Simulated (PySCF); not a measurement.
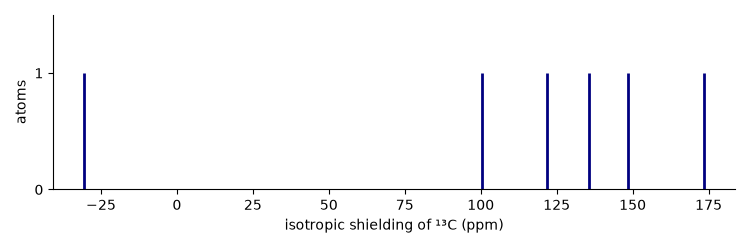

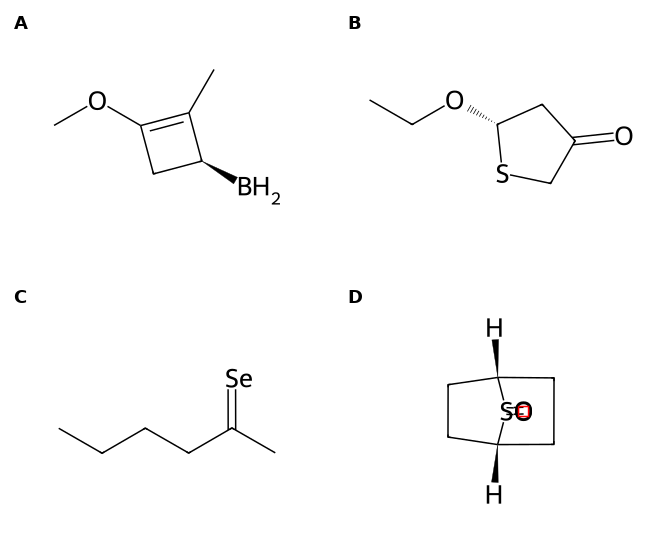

The sticks are computed shieldings of one of the molecules, for one fixed geometry (GFN2-xTB) with near-equal lines merged to their mean. Low shielding means a high chemical shift. Method: GIAO PBE0/pcSseg-1 NMR shielding, non-relativistic, gas phase (PySCF 2.14.0).

**Which molecule gives this pattern?**

B, `CCO[C@@H]1CC(=O)CS1`. Its 6 C atoms give lines at −30.5, 100.5, 121.8, 135.5, 148.3, 173.4 ppm.

The geometry is semi-empirical. Around B, Se such bond lengths and angles can be off by a tenth of an ångström or more and by several degrees, and values that hang on the shape move with them.

Cost: 4 timed runs behind this (PBE0/pcSseg-1 NMR shielding; inputs of 19 atoms) took 30 to 40 s of wall time each, on one thread (processor not recorded).
